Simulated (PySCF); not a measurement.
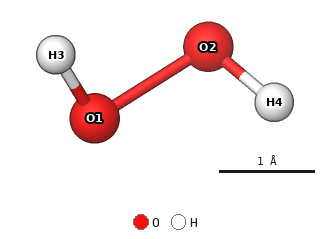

Figure 1. The structure (ball-and-stick view, seen at a tilt; atoms are numbered from 1 in the order of the input). Bond lengths as drawn: H–O 0.98 Å and O–O 1.48 Å.

**H2O2: frequency calculation**

- system: H2O2
- method: BP86/pcJ-1, RKS, dispersion D3(0) (PySCF 2.14.0)

The geometry was optimised with BP86/pcJ-1 symmetrised. Figures and captions count atoms from 1; the log counts them from 0 in places.

## Input (input.py)
```python
from pyscf import gto, dft, symm
from pyscf.hessian import thermo

mol = gto.M(
    atom=[
    ('O', (-0.344110, -0.652313, -0.055416)),
    ('O', (0.298785, 0.670893, 0.087327)),
    ('H', (0.348432, -1.208684, 0.348551)),
    ('H', (0.371033, 0.913767, -0.855087)),
],
    charge=0,
    basis='pcj-1',
    max_memory=1860,
    verbose=3,
)

mf = dft.RKS(mol)
mf.xc = 'bp86'
mf = mf.density_fit(auxbasis='cc-pvqz-jkfit')
mf.disp = 'd3zero'
mf.kernel()

energy = mf.e_tot
print('Final energy', energy)
hess = mf.Hessian().kernel()
modes = thermo.harmonic_analysis(mol, hess)
thermo.dump_normal_mode(mol, modes)
symm.geom.TOLERANCE = 1e-3  # for the symmetry number
th = thermo.thermo(mf, modes['freq_au'], 500, 101325)
thermo.dump_thermo(mol, th)
```

Hardware: 1 thread of Arm Neoverse V1, 24 GiB of memory available, shared host.

Run as:
```bash
OMP_NUM_THREADS=1 python input.py
```

## Log
```
converged SCF energy = -151.562605341038
Final energy -151.56260534103828

WARN: DFTD3 does not support analytical Hessian, using finite difference

WARN: Mole.unit (angstrom) is changed to Bohr

Mode                                 0                   1                   2
Irrep
Freq [cm^-1]                      354.5104            906.9495           1254.4763
Reduced mass [au]                   1.0836             14.3416              1.0994
Force const [Dyne/A]                0.0802              6.9505              1.0194
Char temp [K]                     510.0615           1304.8984           1804.9121
Normal mode                   x     y     z       x     y     z       x     y     z
       0   O                 0.01 -0.01 -0.04    0.08  0.16  0.02    0.04  0.03 -0.01
       1   O                 0.05 -0.01  0.00   -0.07 -0.16 -0.02   -0.00  0.05  0.03
       2   H                -0.28  0.10  0.61   -0.05  0.02  0.03   -0.36 -0.56 -0.10
       3   H                -0.62  0.27  0.03   -0.05  0.02  0.04   -0.29 -0.59 -0.15
Mode                                 3                   4                   5
Irrep
Freq [cm^-1]                     1397.3495           3636.8938           3641.6928
Reduced mass [au]                   1.0863              1.0678              1.0704
Force const [Dyne/A]                1.2497              8.3214              8.3641
Char temp [K]                    2010.4748           5232.6804           5239.5851
Normal mode                   x     y     z       x     y     z       x     y     z
       0   O                -0.02  0.02 -0.04   -0.03  0.02 -0.02    0.03 -0.03  0.02
       1   O                 0.02 -0.02  0.04    0.00  0.01 -0.04    0.00  0.01 -0.04
       2   H                 0.36  0.57  0.04    0.49 -0.38  0.28   -0.49  0.38 -0.29
       3   H                -0.24 -0.62 -0.12   -0.05 -0.16  0.66   -0.04 -0.16  0.66
temperature 500.0000 [K]
pressure 101325.00 [Pa]
Rotational constants [GHz] 294.63054 25.67498 24.68122
Symmetry number 2
Zero-point energy (ZPE) 0.02550 [Eh]   66942.262 [J/mol]
                           tot       elec      trans        rot        vib
Entropy [J/mol/K]       252.554      0.000    163.477     76.390     12.687
Cv [J/mol/K]             43.074      0.000     12.472     12.472     18.130
Cp [J/mol/K]             51.388      0.000     20.786     12.472     18.130
Internal energy [J/mol]                      6235.845   6235.845  70919.877
Internal energy [Eh]   -151.53084  -151.56261
Enthalpy [J/mol]                            10393.075   6235.845  70919.877
Enthalpy [Eh]          -151.52926
Gibbs free energy [J/mol]                  -71345.579 -31958.941  64576.270
Gibbs free energy [Eh] -151.57736
```

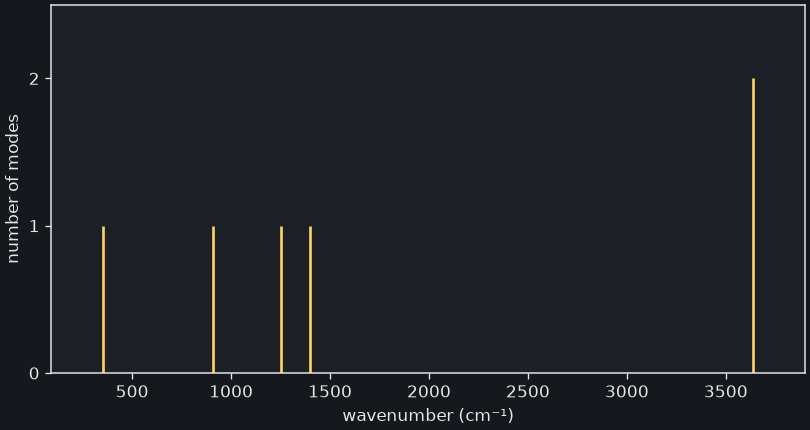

Figure 2. Harmonic vibrational wavenumbers from the force constants; neighbouring modes closer than 15 cm⁻¹ are counted in one stick. 6 modes from 355 to 3642 cm⁻¹, none imaginary.

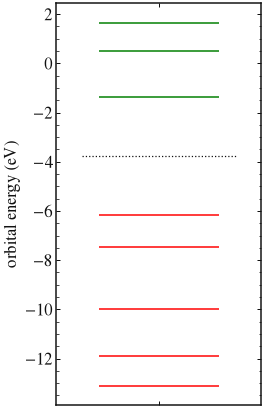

Figure 3. Orbital energies near the frontier; the dotted line parts filled from empty levels, and levels within 0.02 eV of each other stand side by side. Highest filled −6.18 eV, lowest empty −1.37 eV, 4.81 eV apart.

## Results in brief

- outcome: converged
- total energy: −151.562605 hartree
- dispersion energy: −0.000407 hartree
- basis functions: 74
- HOMO: −6.18 eV
- LUMO: −1.37 eV
- zero-point energy: 0.025497 hartree
- dipole moment: 1.80 D
- wavenumbers, lowest and highest: 355 and 3642 cm⁻¹
- wall time: 23 s
- peak memory: 0.75 GiB
